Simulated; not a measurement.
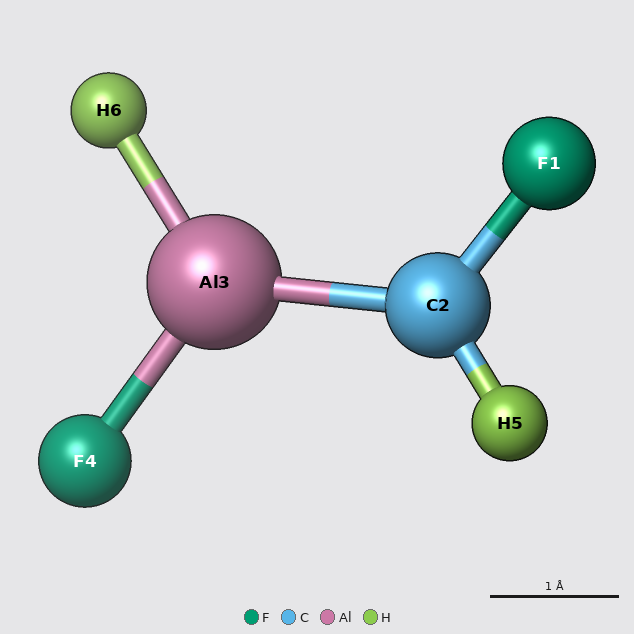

Orthographic view with a scale bar. The species has charge −1 and is a spin singlet. The computed structure is the end point of a PBE-D4/def2-SVPD optimisation. No frequency run is at hand to confirm it as a minimum.

Reconstruct the coordinates (Å) as seen: x to the right, y up, z towards the viewer, origin at the mean of the atomic positions.

```xyz
6
CH2AlF2
F    1.82   1.00   0.54
C    0.95  -0.11   0.31
Al  -0.81   0.07  -0.27
F   -1.83  -1.34  -0.53
H    1.51  -1.04   0.54
H   -1.64   1.42  -0.60
```

Cost: the run behind this (6 atoms in its input) took 11 s (wall time) on 2 threads of Arm Neoverse V1. The host was shared, and the program was a development build.
